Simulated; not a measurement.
# Calculations on BSiNH₈

**1. Relaxation**

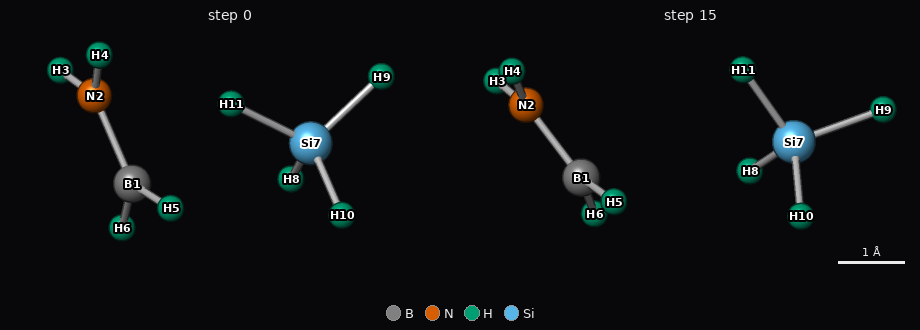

The structure of BSiNH$_{8}$ before (left) and after (right) a relaxation, at one scale.

The picture is a ball-and-stick view, seen at a tilt.

The run was meant to prepare an end point of a later path (reaction) calculation, from a guessed geometry; whether the relaxed structure still is that end point isn't judged here.

The calculation used RKS r2SCANh/6-31G*. (no spin polarisation; force threshold 0.03 eV/Å; at most 50 steps)

Q: Summarise the run.

A: The energy falls by 34.1 kJ/mol in 14 accepted moves (15 points after the start). Largest force component: 2.3 eV/Å at the start, 0.02 eV/Å at the end. The line search rejected the trial step at point 8 of the run, counted from 0. The forces were under the threshold at step 7 (counted from 0), but the run went on from there. H11 moves most after the best rigid fit: 0.96 Å. Largest moves by element: H 0.96 Å, N 0.48 Å, Si 0.40 Å, B 0.24 Å. Near-neighbour distances that change, for instance: B1–N2 1.464 → 1.390 Å, Si7–H11 1.472 → 1.485 Å, B1–H5 1.194 → 1.199 Å. The run took 48 s on 1 thread of Arm Neoverse V2 (shared host), peak memory 0.15 GiB.

**2. Relaxation**

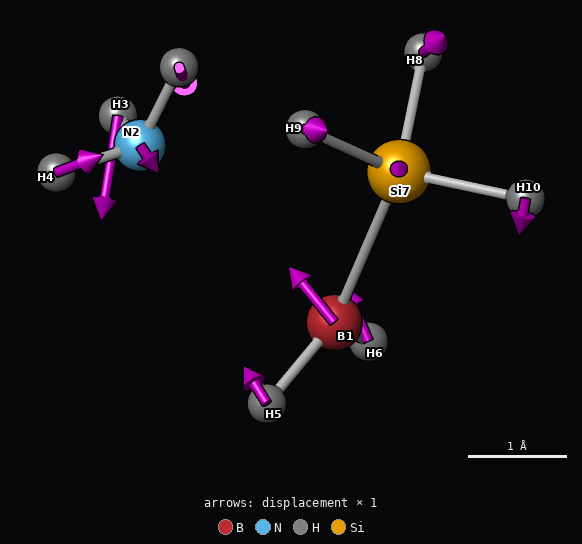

A relaxation of BSiNH$_{8}$. The starting structure is drawn; purple arrows show the displacements, at their true length. The two geometries are superimposed by the best rigid fit.

The picture is a ball-and-stick view, seen at a tilt.

The run was meant to prepare an end point of a later path (reaction) calculation, from a guessed geometry; whether the relaxed structure still is that end point isn't judged here.

These are results of RKS r2SCANh/6-31G* in the program, not measurements.

The input:
```yaml
crystal:
  periodic: [false, false, false]
  atoms:
    - { symbol: B, position_ang: [0.146098, 0.494904, -0.358735] }
    - { symbol: "N", position_ang: [-0.268284, -0.067768, 2.276329] }
    - { symbol: H, position_ang: [-1.025056, -0.675631, 2.56834] }
    - { symbol: H, position_ang: [0.590485, -0.377796, 2.719204] }
    - { symbol: H, position_ang: [1.256449, 0.048136, -0.419803] }
    - { symbol: H, position_ang: [-0.741025, -0.148248, -0.842386] }
    - { symbol: Si, position_ang: [-0.170275, 2.298858, 0.360676] }
    - { symbol: H, position_ang: [-1.527211, 2.471322, 0.978936] }
    - { symbol: H, position_ang: [0.806383, 2.663706, 1.434367] }
    - { symbol: H, position_ang: [-0.060159, 3.375014, -0.679299] }
    - { symbol: H, position_ang: [-0.466305, 0.890504, 2.609272] }
basis:
  gaussian: { orbitals: "6-31G*" }
hamiltonian:
  xc: r2scanh
relax:
  f_tol: 0.03
  max_steps: 50
output:
  orbitals: {}
```

Run as
```bash
dft run input.yaml --threads 1 --pin off --max-ram 2048MiB --backend cpu --events-out ev --progress --plain --runs-dir out
```

> Which element moves most?

Hydrogen: up to 1.12 Å, against 0.77 Å for boron.

> Describe the change and its energy.

The largest move after the best rigid fit is that of H3, 1.12 Å. Largest moves by element: H 1.12 Å, B 0.77 Å, N 0.37 Å, Si 0.18 Å. Among the contacts that change: B1–N2 2.726 → 1.647 Å, B1–Si7 1.968 → 2.024 Å, N2–H11 1.034 → 1.019 Å, B1–H5 1.198 → 1.211 Å. New bonds form, among them: B1–N2 (2.73 → 1.65 Å). Bond angles that change, for instance: H6–B1–Si7 121.4° → 112.5°, H5–B1–Si7 120.6° → 112.5°, H5–B1–H6 117.7° → 112.5°. After 13 accepted moves (16 points after the start) the energy has fallen by 123.0 kJ/mol. Largest force component: 0.9 eV/Å at the start, 0.0021 eV/Å at the end. The line search rejected the trial steps at points 4, 10, 15 of the run, counted from 0. The forces were under the threshold at step 13 (counted from 0), but the run went on from there.

Limits of the set-up: the start holds two separate molecules, 2.5 Å apart at their closest, whose relative position is a soft coordinate and is computed without a dispersion correction.

**3. Path**

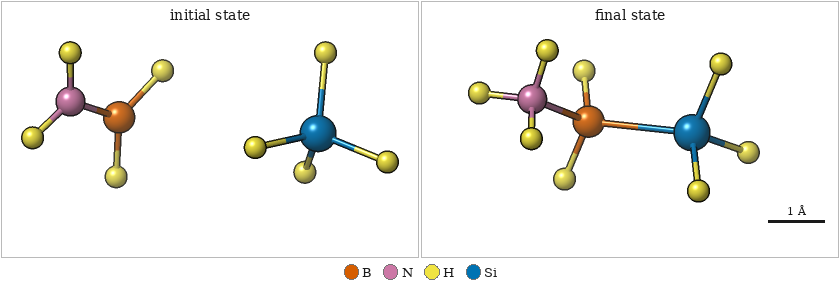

The two relaxed end points of a path for BSiNH8, made up at the start of BNH4 and SiH$_{4}$. Style: ball-and-stick. Shown from a free direction.

Computed with an electronic-structure code, RKS r2SCANh/6-31G*.

Settings: 9 movable images; climbing image; force threshold 0.05 eV/Å; iteration limit 41.

Start:
```xyz
11

B     0.2343   -0.4399    0.3972
N     0.0638   -1.2493    1.5138
H    -0.8349   -1.4288    1.9349
H     0.8281   -1.7055    1.9881
H     1.3387   -0.2714   -0.0370
H    -0.7332    0.0668   -0.1012
Si   -0.4706    3.1967    0.9873
H    -1.8858    2.9302    0.6253
H    -0.3475    4.5953    1.4760
H     0.3967    3.0132   -0.2019
H    -0.0483    2.2657    2.0643
```

End:
```xyz
11

B     0.0615    0.4892    0.3435
N    -0.2091   -0.2351    1.7972
H    -0.0963   -1.2452    1.7253
H     0.4403    0.0973    2.5082
H     1.1967    0.1895    0.0474
H    -0.7560    0.0054   -0.4073
Si   -0.1796    2.4865    0.5657
H    -1.5448    2.8842    1.0571
H     0.7498    3.1056    1.5736
H     0.0314    3.2498   -0.6993
H    -1.1527   -0.0541    2.1356
```

### What barrier does the band find between them, and by what path?

The highest point, image 5, lies 191.2 kJ/mol above the start and 176.9 kJ/mol above the end; the end is at +14.3 kJ/mol relative to the start. Breaking: Si7–H11 (1.48 → 1.83 at the top → 3.14 Å). Forming: B1–Si7 (3.75 → 2.22 at the top → 2.02 Å), N2–H11 (3.56 → 1.37 at the top → 1.02 Å). The band is converged.

Energies of the converged images:

```tsv
image	path (Å)	E (kJ/mol)
0	0.00	0.0
1	0.72	0.6
2	1.44	3.5
3	2.16	17.3
4	2.88	65.3
5	3.60	191.2
6	4.27	76.0
7	4.94	24.3
8	5.60	23.4
9	6.27	17.1
10	6.93	14.3
```

The geometry at the top of the path:

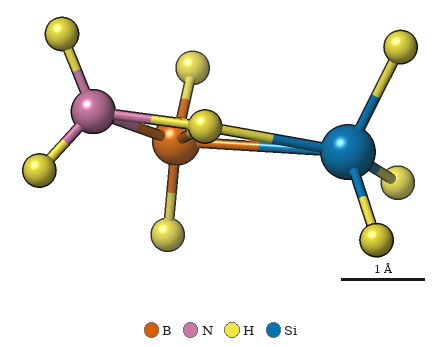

Limits of the set-up: the start holds two separate molecules, 3.2 Å apart at their closest, whose relative position is a soft coordinate and is computed without a dispersion correction.

The run took 14 min on 1 thread of Arm Neoverse V2 (shared host), peak memory 0.15 GiB.
